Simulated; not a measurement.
## Tl2Te (model cell, started as cuprite), mode at Γ of 54.6i cm⁻¹, pattern of space group no. 39: energy from the parent against largest atomic shift, fitted and tested on a withheld row

System: Tl2Te (model cell, started as cuprite), mode at Γ of 54.6i cm⁻¹, pattern of space group no. 39, 2 Te and 4 Tl in the cell. Cell as run: a = 7.300, b = 7.300, c = 7.300 Å, angles 90.0, 90.0, 90.0°, 6 atoms. From the study “What Tl2Te (model cell, started as cuprite) distorts into”.

Method: DFT PBEsol, scalar-relativistic, plane waves, PAW. Settings shared by all rows: cutoff 420 eV, Gaussian occupations, smearing width 0.01 eV. Each path keeps the symmetry of its pattern, so a lower phase may lie along a pattern not tried. Spin-orbit coupling is left out, which can matter for the heavy elements here. The starting cell was built on a prototype and not taken from a measurement, so the phase need not exist.

Results; the value marked ? is withheld:

```
largest atomic shift (Å)  energy from the parent (meV/atom)
                       0                               0.00
                    0.04                              -0.49
                    0.08                              -1.78
                    0.14                              -4.55
                    0.22                              -8.58
                    0.32                             -11.77
                    0.45                              -7.81
                     0.6                                  ?
```

Q: Choose a law, fit it, and give the withheld energy from the parent (largest atomic shift = 0.6 Å).

**Law.** Measured from the parent, where it is zero, the energy is expanded in even powers of the amplitude, as for a mode whose two signs are alike. In symbols, E = c2 u² + c4 u⁴ + c6 u⁶, with energy from the parent in meV/atom.

**Fit.** Least squares on 6 rows gives c2 = -256.227, c4 = 1701.72 and c6 = -3096.11.

```
largest atomic shift (Å)  computed      fit  computed − fit
                    0.04     -0.49   -0.406          -0.084
                    0.08     -1.78   -1.571          -0.209
                    0.14     -4.55   -4.392          -0.158
                    0.22     -8.58   -8.766           0.186
                    0.32    -11.77  -11.718          -0.052
                    0.45     -7.81   -7.814           0.004
```

The quadratic term is negative, so the parent is unstable along this mode; the fit's minimum lies at u = 0.325 Å, 11.7 meV/atom down.

**Prediction.** At largest atomic shift = 0.6 Å the law predicts -16.151 meV/atom. The computed value is 16.81 meV/atom, 32.961 above the prediction (204.1 % of it). The row lies beyond the fitted rows, so this is an extrapolation. The miss is 240 times the rms residual of the fit, 0.137.

So the prediction fails: the law follows the fitted rows but not this one.

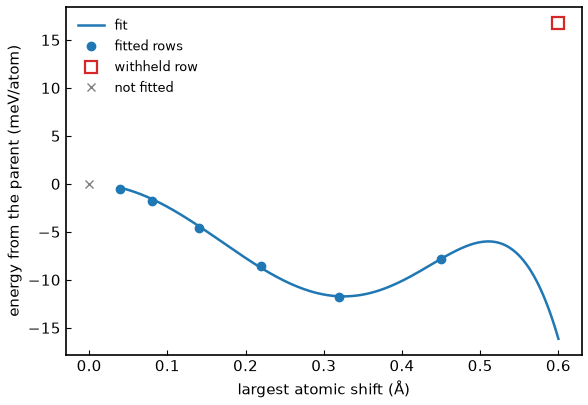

The rows, the fitted law and the withheld row.

Wall times in the study that this comes from, which may hold more runs than are used here (PBEsol, Tl2Te, cutoff 420 eV), all on 8 threads of Arm Neoverse V2, shared host:

| run | atoms | k-mesh | q-mesh | runs | wall time |
| --- | --- | --- | --- | --- | --- |
| SCF | 6 | 4×4×4 | – | 27 | 1.5 to 3.7 s each |
| cell relaxation | 6 | 4×4×4 | – | 5 | 3.2 to 81 s each |
| DFPT phonons | 6 | 4×4×4 | – | 1 | 18 s |
| DFPT phonons | 6 | 4×4×4 | 2×2×2 | 1 | 2.5 min |
| SCF | 12 | 4×4×4 | – | 24 | 3.9 to 25 s each |
| cell relaxation | 12 | 4×4×4 | – | 3 | 3.5 to 6.5 min each |
| cell relaxation | 6 | 6×6×8 | – | 1 | 22 s |
| DFPT phonons | 6 | 6×6×8 | – | 1 | 2.2 min |
| cell relaxation | 6 | 6×6×6 | – | 1 | 20 s |
| DFPT phonons | 6 | 6×6×6 | – | 1 | 60 s |
| cell relaxation | 6 | 9×9×9 | – | 1 | 52 s |
| DFPT phonons | 6 | 9×9×9 | – | 1 | 7.5 min |

[Logs are printed without paths, hosts, clocks, repeated set-up lines and the standing remarks that a program may print on its own settings, such as how far it seeks lower states.]

[Hosts, paths, dates, database ids (printed as entryN), source tags and the programs' standing remarks are cut or masked in the printed files.]
